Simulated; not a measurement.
**I(V) of Li(100) / 1 layer CaO / Li(100)**

Wanted: I(V), the biased transmission and the potential profile of Li(100) / 1 layer CaO / Li(100).

Method: plane-wave DFT, PBE+D3(BJ), PAW files; relaxation of a short slab with its lowest layers held, in the first sound run; inputs show where later runs differ.

## (1) The starting structure

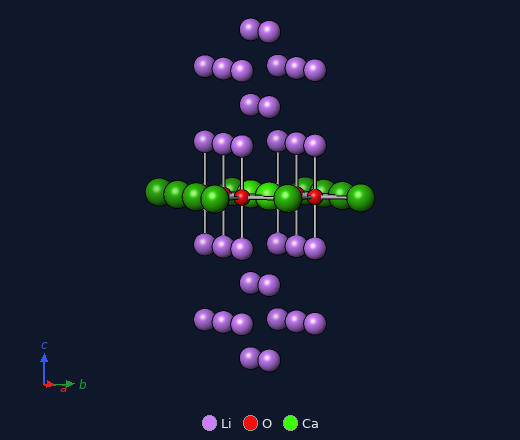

The cell as given, from the side, with the c axis up (lithium purple, oxygen red, calcium green). 2×1×1 cells are drawn. Some periodic images of atoms are drawn too.

The cell holds 10 atoms: 8 Li, 1 O and 1 Ca. Cell: a = 3.510 Å, b = 3.510 Å, c = 30.330 Å, α = 90.0°, β = 90.0°, γ = 90.0°. It derives from CaO and Li. Vacuum lies along c.

## (2) Relaxation of a short slab

The distances at the junction aren't known in advance. A short slab of four layers a side finds them cheaply; its lowest layers are held. D3(BJ) dispersion is added in case the barrier binds weakly; it also acts between the metal's atoms, where it tends to overbind.

input.yaml

```yaml
crystal:
  lattice:
    - [3.51, 0.0, 0.0]
    - [0.0, 3.51, 0.0]
    - [0.0, 0.0, 30.3297491673]
  atoms:
    - { symbol: Li, position: [0.5, 0.5, 0.1978255727] }
    - { symbol: Li, position: [0.0, 0.0, 0.2556895528] }
    - { symbol: Li, position: [0.5, 0.5, 0.3135535328] }
    - { symbol: Li, position: [0.0, 0.0, 0.3714175128] }
    - { symbol: O, position: [0.0, 0.0, 0.4505436068] }
    - { symbol: Ca, position: [0.5, 0.5, 0.4505436068] }
    - { symbol: Li, position: [0.0, 0.0, 0.5296697008] }
    - { symbol: Li, position: [0.5, 0.5, 0.5875336808] }
    - { symbol: Li, position: [0.0, 0.0, 0.6453976609] }
    - { symbol: Li, position: [0.5, 0.5, 0.7032616409] }
kpoints:
  mp_grid: { grid: [7, 7, 1] }
hamiltonian:
  xc: pbe
  dispersion: d3bj
scf:
  occupations: { method: fermi_dirac, width: 0.1 }
relax:
  f_tol: 0.03
  max_steps: 80
  constraints: [{ sites: [0, 1] }]
output:
  write_potential: true
  write_density: true
  volumetric_format: npy
```

Started as:

```console
dft run input.yaml --threads 8 --pin off --max-ram 14336MiB --backend cpu --events-out ev --progress --plain --runs-dir out
```

Numbers of over 12 decimals in the logs are rounded to 6 here.

What it wrote:

```text
Warning: crystal.symmetry: narrowed to the stabiliser of the relax constraints — unitary ops 16 → 8; lowered at sites 0, 1, 8, 9 (the operations that carried what is held of a site onto what its image site leaves free; the constrained walk keeps no symmetry that its constraints do not admit)
Engine: dft, aarch64-unknown-linux-gnu
Pseudopotentials: kind: paw
Pseudopotential: Li, paw, valence charge 3, recommended cutoff 420 eV (normal), Li.paw
Pseudopotential: O, paw, valence charge 6, recommended cutoff 420 eV (normal), O.paw
Pseudopotential: Ca, paw, valence charge 10, recommended cutoff 420 eV (normal), Ca.paw
Functional definition: PBE
  parameter kappa = 0.804
  parameter beta = 0.066725
  exchange = pbe_x(kappa = kappa, mu = beta*pi^2/3)
  correlation = pbe_c(beta = beta)
Crystal: 10 atoms, lattice volume = 373.666 Å³
Basis set: ecut = 420 eV, 7281 PW (Γ), exchange–correlation on 48×48×432 points (8 copies of the dense FFT grid, shifted against one another)
Bands: 30, of which v1, the nominal top of the filled ones, is band 20 counted from 1 (19 counted from 0)
Symmetry: 8 space group operations
k-points: 10 of 49
Non-local potential: Li, projectors of the file, l = 0: 3, l = 1: 2, l = 2: 1
Non-local potential: O, projectors of the file, l = 0: 2, l = 1: 2, l = 2: 1
Non-local potential: Ca, projectors of the file, l = 0: 3, l = 1: 2, l = 2: 2
PAW form: soft (Blöchl's): semilocal exchange-correlation on the pseudo side does not see the compensation charge
PAW one-centre angular grid: Li, 110 points (default); XC on 64 Gauss nodes
PAW one-centre angular grid: O, 110 points (default); XC on 64 Gauss nodes
PAW one-centre angular grid: Ca, 110 points (default); XC on 64 Gauss nodes
Initial density: superposition of atomic densities (neutral atoms: chi_scale 0, normalization atom), corrected by the library's trained network
Initial wavefunctions: pseudopotential atomic-orbital guess
Functional: x = pbe(κ = 0.804, μ = 0.219515), c = pbe(β = 0.066725)
SCF iter   1: F=—  HF=-4025.302644 eV  |F-HF|=—  |Δ(HF+E_count)|=         —  Δρ=3.41e-3  dr2=2.68e0  ethr=1.77e-3  ⟨swp⟩=10.3  Hψ=1863  notcnv=0  defer=2
preconditioner: auto → LDOS  [metal: Δε(μ)=0.090 eV  Ē_g=4.234 eV  σ=0.100 eV  W_gap=0.22  n_scr=38 (ndim 8)  ℏωp=7.2 eV  f_vac=0.370  D(μ)=5.25/eV (n_scr^D=14)  β→1.0]
SCF iter   2: F=—  HF=-4025.210389 eV  |F-HF|=—  |Δ(HF+E_count)|=   9.23e-2  Δρ=2.31e-3  dr2=4.19e-2  ethr=1.77e-3  ⟨swp⟩=2.6  Hψ=413  notcnv=0  defer=2
SCF iter   3: F=—  HF=-4025.210777 eV  |F-HF|=—  |Δ(HF+E_count)|=   3.87e-4  Δρ=1.72e-3  dr2=1.53e-2  ethr=1.05e-4  ⟨swp⟩=2.0  Hψ=475  notcnv=0  defer=2
SCF iter   4: F=—  HF=-4025.208706 eV  |F-HF|=—  |Δ(HF+E_count)|=   2.07e-3  Δρ=2.62e-4  dr2=1.05e-3  ethr=3.83e-5  ⟨swp⟩=2.0  Hψ=387  notcnv=0  defer=2
SCF iter   5: F=—  HF=-4025.208713 eV  |F-HF|=—  |Δ(HF+E_count)|=   7.57e-6  Δρ=5.15e-5  dr2=4.97e-5  ethr=2.63e-6  ⟨swp⟩=1.6  Hψ=310  notcnv=0  defer=2
SCF iter   6: F=-4025.208723 eV  HF=-4025.208723 eV  |F-HF|=1.62e-7  |Δ(HF+E_count)|=   9.91e-6  Δρ=1.66e-5  dr2=3.03e-6  ethr=5.63e-8  ⟨swp⟩=9.9  Hψ=2159  notcnv=0
SCF 1 converged in 6 iterations: F = -4025.208723 eV  dr2 = 3.03e-6
  greatest PAW one-centre occupation: 1.000 electrons in one spin orbital (limit 2), on the Li atom at site 9 (counted from 0), in its partial waves of l = 0
relax step   1: F+E_penalty+E_count = -4025.20872300 eV  Δ(F+E_penalty+E_count) = +0.000e0 eV  max|allowed force component| = 4.915e-1 eV/Å  Δτ_max = 0.0000 Å  (6 SCF iters, dr2 threshold 2.25e-5 eV, accepted)
Initial density: handed on by an earlier stage of this run
Initial wavefunctions: those handed on with the density
iter 1 solved again at ethr=5.32e-4 eV; its pass at ethr=3.10e-3 eV (dr2=2.13e-1 eV) is discarded
SCF iter   1: F=—  HF=-4025.393923 eV  |F-HF|=—  |Δ(HF+E_count)|=         —  Δρ=2.29e-3  dr2=2.14e-1  ethr=5.32e-4  ⟨swp⟩=1.0  Hψ=1264  notcnv=0  defer=1
preconditioner: auto → LDOS  [metal: Δε(μ)=0.060 eV  Ē_g=4.482 eV  σ=0.100 eV  W_gap=0.15  n_scr=38 (ndim 8)  ℏωp=7.2 eV  f_vac=0.376  D(μ)=5.27/eV (n_scr^D=14)  β→1.0]
SCF iter   2: F=—  HF=-4025.378695 eV  |F-HF|=—  |Δ(HF+E_count)|=   1.52e-2  Δρ=1.15e-3  dr2=8.62e-3  ethr=5.32e-4  ⟨swp⟩=1.9  Hψ=334  notcnv=0  defer=1
SCF iter   3: F=—  HF=-4025.379419 eV  |F-HF|=—  |Δ(HF+E_count)|=   7.24e-4  Δρ=1.20e-3  dr2=4.77e-3  ethr=2.16e-5  ⟨swp⟩=2.0  Hψ=433  notcnv=0  defer=1
SCF iter   4: F=—  HF=-4025.378516 eV  |F-HF|=—  |Δ(HF+E_count)|=   9.03e-4  Δρ=2.38e-4  dr2=2.85e-4  ethr=1.19e-5  ⟨swp⟩=2.0  Hψ=354  notcnv=0  defer=1
SCF iter   5: F=—  HF=-4025.378521 eV  |F-HF|=—  |Δ(HF+E_count)|=   4.76e-6  Δρ=4.98e-5  dr2=2.22e-5  ethr=7.13e-7  ⟨swp⟩=2.0  Hψ=383  notcnv=0  defer=1
SCF iter   6: F=-4025.378523 eV  HF=-4025.378524 eV  |F-HF|=1.67e-6  |Δ(HF+E_count)|=   3.42e-6  Δρ=1.80e-5  dr2=4.04e-6  ethr=3.77e-8  ⟨swp⟩=9.9  Hψ=2170  notcnv=0
SCF 2 converged in 6 iterations: F = -4025.378523 eV  dr2 = 4.04e-6
  greatest PAW one-centre occupation: 1.000 electrons in one spin orbital (limit 2), on the Li atom at site 0 (counted from 0), in its partial waves of l = 0
relax step   2: F+E_penalty+E_count = -4025.37852276 eV  Δ(F+E_penalty+E_count) = -1.698e-1 eV  max|allowed force component| = 3.639e-1 eV/Å  Δτ_max = 0.1909 Å  (6 SCF iters, dr2 threshold 1.51e-5 eV, accepted)
iter 1 solved again at ethr=5.99e-4 eV; its pass at ethr=3.10e-3 eV (dr2=2.40e-1 eV) is discarded
SCF iter   1: F=—  HF=-4025.524080 eV  |F-HF|=—  |Δ(HF+E_count)|=         —  Δρ=3.53e-3  dr2=2.37e-1  ethr=5.99e-4  ⟨swp⟩=1.1  Hψ=1255  notcnv=0
preconditioner: auto → LDOS  [metal: Δε(μ)=0.031 eV  Ē_g=4.637 eV  σ=0.100 eV  W_gap=0.08  n_scr=38 (ndim 8)  ℏωp=7.2 eV  f_vac=0.379  D(μ)=5.43/eV (n_scr^D=14)  β→1.0]
SCF iter   2: F=—  HF=-4025.504005 eV  |F-HF|=—  |Δ(HF+E_count)|=   2.01e-2  Δρ=2.65e-3  dr2=3.05e-2  ethr=5.92e-4  ⟨swp⟩=2.0  Hψ=469  notcnv=0
SCF iter   3: F=—  HF=-4025.502323 eV  |F-HF|=—  |Δ(HF+E_count)|=   1.68e-3  Δρ=2.09e-3  dr2=1.41e-2  ethr=7.64e-5  ⟨swp⟩=2.0  Hψ=529  notcnv=0
SCF iter   4: F=—  HF=-4025.499566 eV  |F-HF|=—  |Δ(HF+E_count)|=   2.76e-3  Δρ=3.15e-4  dr2=6.11e-4  ethr=3.54e-5  ⟨swp⟩=2.0  Hψ=340  notcnv=0
SCF iter   5: F=—  HF=-4025.499532 eV  |F-HF|=—  |Δ(HF+E_count)|=   3.36e-5  Δρ=6.13e-5  dr2=2.29e-5  ethr=1.53e-6  ⟨swp⟩=2.0  Hψ=365  notcnv=0
SCF iter   6: F=-4025.499533 eV  HF=-4025.499534 eV  |F-HF|=1.04e-6  |Δ(HF+E_count)|=   1.72e-6  Δρ=1.86e-5  dr2=2.39e-6  ethr=2.07e-8  ⟨swp⟩=10.0  Hψ=2168  notcnv=0
SCF 3 converged in 6 iterations: F = -4025.499533 eV  dr2 = 2.39e-6
  greatest PAW one-centre occupation: 1.000 electrons in one spin orbital (limit 2), on the Li atom at site 3 (counted from 0), in its partial waves of l = 0
relax step   3: F+E_penalty+E_count = -4025.49953318 eV  Δ(F+E_penalty+E_count) = -1.210e-1 eV  max|allowed force component| = 1.305e-1 eV/Å  Δτ_max = 0.1948 Å  (6 SCF iters, dr2 threshold 8.28e-6 eV, accepted)
[... from here on, the SCF cycles and remarks between the steps are left out ...]
relax step   4: F+E_penalty+E_count = -4025.54745044 eV  Δ(F+E_penalty+E_count) = -4.792e-2 eV  max|allowed force component| = 1.766e-1 eV/Å  Δτ_max = 0.1947 Å  (7 SCF iters, dr2 threshold 2.19e-6 eV, accepted)
relax step   5: F+E_penalty+E_count = -4025.57797786 eV  Δ(F+E_penalty+E_count) = -3.053e-2 eV  max|allowed force component| = 1.713e-1 eV/Å  Δτ_max = 0.1931 Å  (6 SCF iters, dr2 threshold 4.01e-6 eV, accepted)
relax step   6: F+E_penalty+E_count = -4025.61069633 eV  Δ(F+E_penalty+E_count) = -3.272e-2 eV  max|allowed force component| = 7.219e-2 eV/Å  Δτ_max = 0.1958 Å  (5 SCF iters, dr2 threshold 2.76e-5 eV, accepted)
relax step   7: F+E_penalty+E_count = -4025.63312532 eV  Δ(F+E_penalty+E_count) = -2.243e-2 eV  max|allowed force component| = 4.694e-2 eV/Å  Δτ_max = 0.1931 Å  (7 SCF iters, dr2 threshold 9.26e-7 eV, accepted)
relax step   8: F+E_penalty+E_count = -4025.65432860 eV  Δ(F+E_penalty+E_count) = -2.120e-2 eV  max|allowed force component| = 4.133e-2 eV/Å  Δτ_max = 0.1938 Å  (9 SCF iters, accepted)
relax step   9: F+E_penalty+E_count = -4025.67868539 eV  Δ(F+E_penalty+E_count) = -2.436e-2 eV  max|allowed force component| = 4.836e-2 eV/Å  Δτ_max = 0.1959 Å  (9 SCF iters, accepted)
relax step  10: F+E_penalty+E_count = -4025.70235997 eV  Δ(F+E_penalty+E_count) = -2.367e-2 eV  max|allowed force component| = 6.172e-2 eV/Å  Δτ_max = 0.1947 Å  (8 SCF iters, dr2 threshold 1.81e-6 eV, accepted)
relax step  11: F+E_penalty+E_count = -4025.71074896 eV  Δ(F+E_penalty+E_count) = -8.389e-3 eV  max|allowed force component| = 1.106e-1 eV/Å  Δτ_max = 0.1917 Å  (7 SCF iters, dr2 threshold 3.81e-6 eV, accepted)
relax step  12: F+E_penalty+E_count = -4025.72673294 eV  Δ(F+E_penalty+E_count) = -1.598e-2 eV  max|allowed force component| = 8.908e-2 eV/Å  Δτ_max = 0.1931 Å  (7 SCF iters, dr2 threshold 1.22e-5 eV, accepted)
relax step  13: F+E_penalty+E_count = -4025.73005738 eV  Δ(F+E_penalty+E_count) = -3.324e-3 eV  max|allowed force component| = 1.320e-1 eV/Å  Δτ_max = 0.1938 Å  (6 SCF iters, dr2 threshold 5.14e-6 eV, accepted)
relax step  14: F+E_penalty+E_count = -4025.73273850 eV  Δ(F+E_penalty+E_count) = -2.681e-3 eV  max|allowed force component| = 3.463e-2 eV/Å  Δτ_max = 0.0694 Å  (6 SCF iters, dr2 threshold 1.13e-5 eV, accepted)
SCF iter   1: F=—  HF=-4025.735029 eV  |F-HF|=—  |Δ(HF+E_count)|=         —  Δρ=9.51e-4  dr2=9.27e-2  ethr=1.49e-3  ⟨swp⟩=3.4  Hψ=739  notcnv=0  defer=1
preconditioner: auto → LDOS  [metal: Δε(μ)=0.092 eV  Ē_g=4.710 eV  σ=0.100 eV  W_gap=0.23  n_scr=38 (ndim 8)  ℏωp=7.2 eV  f_vac=0.439  D(μ)=4.78/eV (n_scr^D=14)  β→1.0]
SCF iter   2: F=—  HF=-4025.733357 eV  |F-HF|=—  |Δ(HF+E_count)|=   1.67e-3  Δρ=3.88e-4  dr2=4.30e-3  ethr=2.32e-4  ⟨swp⟩=1.2  Hψ=382  notcnv=0  defer=1
SCF iter   3: F=—  HF=-4025.733020 eV  |F-HF|=—  |Δ(HF+E_count)|=   3.37e-4  Δρ=1.82e-4  dr2=2.07e-4  ethr=1.08e-5  ⟨swp⟩=2.0  Hψ=396  notcnv=0  defer=1
SCF iter   4: F=—  HF=-4025.733012 eV  |F-HF|=—  |Δ(HF+E_count)|=   7.82e-6  Δρ=8.35e-5  dr2=3.82e-5  ethr=5.17e-7  ⟨swp⟩=2.0  Hψ=388  notcnv=0  defer=1
SCF iter   5: F=—  HF=-4025.733018 eV  |F-HF|=—  |Δ(HF+E_count)|=   6.37e-6  Δρ=2.16e-5  dr2=5.18e-6  ethr=9.56e-8  ⟨swp⟩=2.1  Hψ=379  notcnv=0  defer=1
SCF iter   6: F=—  HF=-4025.733019 eV  |F-HF|=—  |Δ(HF+E_count)|=   4.44e-7  Δρ=1.84e-5  dr2=1.44e-6  ethr=1.29e-8  ⟨swp⟩=2.0  Hψ=407  notcnv=0  defer=1
SCF iter   7: F=-4025.733019 eV  HF=-4025.733019 eV  |F-HF|=1.30e-8  |Δ(HF+E_count)|=   1.02e-7  Δρ=2.48e-6  dr2=8.34e-8  ethr=2.50e-10  ⟨swp⟩=7.5  Hψ=1771  notcnv=0
SCF 15 converged in 7 iterations: F = -4025.733019 eV  dr2 = 8.34e-8
relax step  15: F+E_penalty+E_count = -4025.73301850 eV  Δ(F+E_penalty+E_count) = -2.800e-4 eV  max|allowed force component| = 8.189e-3 eV/Å  Δτ_max = 0.0361 Å  (7 SCF iters, accepted)
NSCF: frozen V_eff on 10 k-points
the band table was solved once a step of the walk had ended and its energy, with any forces and stress, was formed, with the checks that follow a solve (1770 applications of the Hamiltonian). They found nothing against the state; the energy, forces and stress were not computed again (output.eigenvalues in the input reference)
WARN: The output density's exchange-correlation potential varies sharply where the density is thin. Do not read a vacuum level from v_tot or v_xc, or from such a field of the output density. On a cell that repeats whose density bears no net charge and no dipole along the vacuum's axis use v_es (v_loc + v_h of the components); under efield.dipole_correction with no amplitude use v_es + v_field, which holds any externa [...]
SCF converged after 7 iterations
Free energy (F): -4025.733019 eV
Harris-Foulkes:  -4025.733019 eV  (|F-HF|=1.30e-8)
Internal energy: -4025.573158 eV  (E = F + TS)
E sigma→0 (E₀):  -4025.653088 eV
Entropy (-TS):   -0.159860 eV (-15.986 meV/atom)
Fermi energy:    -0.096008 eV
--- Per-component energies (eV) ---
  E_band       = -1034.827896
  E_kinetic    = 624.063580
  E_local      = -23942.022714  (includes V_loc(G=0)·N_el)
  E_nonlocal   = -154.393268
  E_hartree    = 11504.466911
  E_xc         = -292.745451
  E_vxc        = -370.546265  (∫ρ·V_xc dr)
  E_paw        = -1184.159756  (= ΣΔE_a)
  E_vpaw       = -200.860329  (= ΣTr[D̂ρ^β])
  E_aug_tail   = 0.002509  (compensation charges beyond the density's cutoff)
  E_ewald      = 9420.859278
  E_disp       = -1.644248  (pairwise vdW)
  E_smearing   = -0.159860  (= −TS)
  E_closure    = 0.000000  (closes the sum)
  Σ components = -4025.733019   (vs F -4025.733019, Δ=0.00e0)
--- Forces (eV/Å), atoms counted from 1 ---
  atom   1  Li     0.00000000     0.00000000     0.06052040
  atom   2  Li     0.00000000     0.00000000    -0.06065922
  atom   3  Li     0.00000000     0.00000000     0.00818870
  atom   4  Li     0.00000000     0.00000000    -0.00135901
  atom   5  O     -0.00000000     0.00000000    -0.00676914
  atom   6  Ca     0.00000000     0.00000000     0.00077191
  atom   7  Li     0.00000000     0.00000000    -0.00032689
  atom   8  Li     0.00000000     0.00000000    -0.00088181
  atom   9  Li     0.00000000     0.00000000     0.00076394
  atom  10  Li    -0.00000000     0.00000000    -0.00032351
  max |Σ_I F_I| component: 7.46e-5 eV/Å
--- Band table (eV; the first three rows and the last of 10) ---
  k-point 0: bands = [... 16 lower, -3.3519, -3.1977, -2.2448, -1.8358, -0.4646, -0.0111, 1.3453, 1.4445, ... 6 higher]
  k-point 1: bands = [... 16 lower, -3.1161, -3.0253, -2.0042, -1.6697, -0.2520, 0.1550, 1.5374, 1.8187, ... 6 higher]
  k-point 2: bands = [... 16 lower, -2.5617, -2.5002, -1.4116, -1.1795, 0.2490, 0.5486, 1.1967, 1.2298, ... 6 higher]
  k-point 9: bands = [... 16 lower, -0.3425, -0.1604, 0.1017, 0.4887, 0.7795, 1.1368, 1.2287, 2.1509, ... 6 higher]
--- Relaxed structure (15 steps of the walk, 15 accepted, 0 SCFs on fresh bases) ---
  F+E_penalty+E_count = -4025.73301850 eV   max|allowed force component| = 8.189e-3 eV/Å
  atoms:
    - { symbol: Li, position: [0.5, 0.5, 0.19782557271] }
    - { symbol: Li, position: [0.0, 0.0, 0.25568955276] }
    - { symbol: Li, position: [0.5, 0.5, 0.301159] }
    - { symbol: Li, position: [0, 0.0, 0.355879] }
    - { symbol: O, position: [0, 0.0, 0.418549] }
    - { symbol: Ca, position: [0.5, 0.5, 0.418542] }
    - { symbol: Li, position: [0, 0.0, 0.481199] }
    - { symbol: Li, position: [0.5, 0.5, 0.535700] }
    - { symbol: Li, position: [0, 0.0, 0.581532] }
    - { symbol: Li, position: [0.5, 0.5, 0.636934] }
```

It took 22 s on 8 threads of Arm Neoverse V2, shared host; peak memory 0.83 GiB.

The steps of the relaxation:

```
step  energy less that of the first step (eV)  largest force component (eV/Å)
   1                                   0.0000                          0.4915
   2                                  -0.1698                          0.3639
   3                                  -0.2908                          0.1305
   4                                  -0.3387                          0.1766
   5                                  -0.3693                          0.1713
   6                                  -0.4020                          0.0722
   7                                  -0.4244                          0.0469
   8                                  -0.4456                          0.0413
   9                                  -0.4700                          0.0484
  10                                  -0.4936                          0.0617
  11                                  -0.5020                          0.1106
  12                                  -0.5180                          0.0891
  13                                  -0.5213                          0.1320
  14                                  -0.5240                          0.0346
  15                                  -0.5243                          0.0082
```

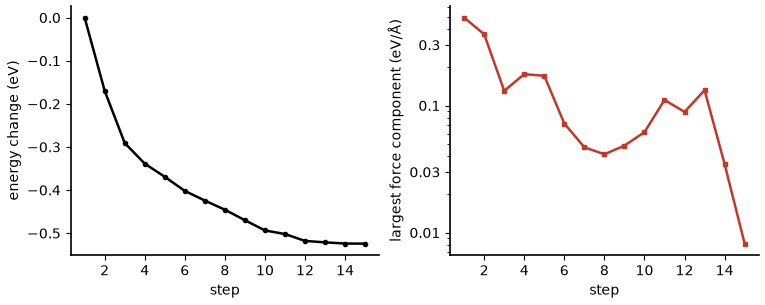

Energy and largest force along the relaxation.

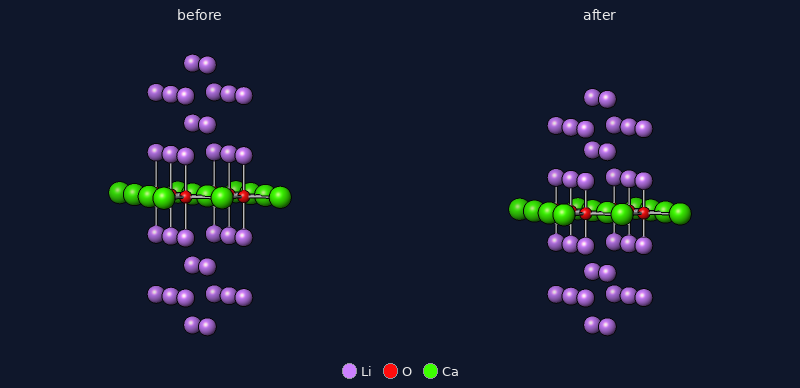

The structure before and after the relaxation, drawn at the same scale.

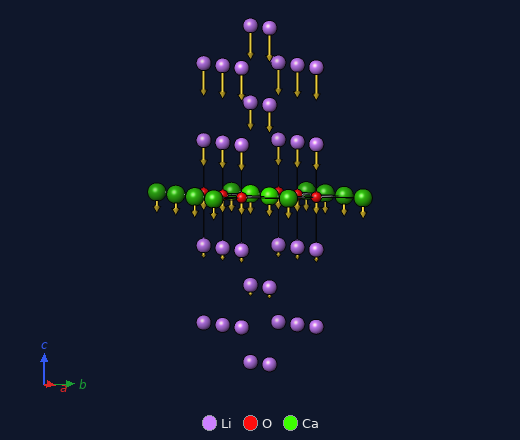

Displacements in the relaxation, scaled; the longest in the cell stands for 2.01 Å. 2×1×1 cells are drawn. Some periodic images of atoms are drawn too.

The atoms that moved most (Å):

```
atom     dx     dy      dz  length
Li10  0.000  0.000  -2.012   2.012
 Li9  0.000  0.000  -1.937   1.937
 Li8  0.000  0.000  -1.572   1.572
 Li7  0.000  0.000  -1.470   1.470
 Ca6  0.000  0.000  -0.971   0.971
  O5  0.000  0.000  -0.970   0.970
 Li4  0.000  0.000  -0.471   0.471
 Li3  0.000  0.000  -0.376   0.376
```

This step gave:

```yaml
free_energy: -4025.7330 eV
energy_at_zero_smearing: -4025.6531 eV
fermi_energy: -0.09601 eV
```

One spacing between layers goes from 1.75 Å at the start to 1.38 Å. The largest force component on a free atom ends at 0.0082 eV/Å, under the tolerance of 0.03, after 15 steps.

[end of part 1 of 2]

[Logs are printed without paths, hosts, clocks, repeated set-up lines and the standing remarks that a program may print on its own settings, such as how far it seeks lower states.]

[Hosts, paths, dates, database ids (printed as entryN), source tags and the programs' standing remarks are cut or masked in the printed files.]
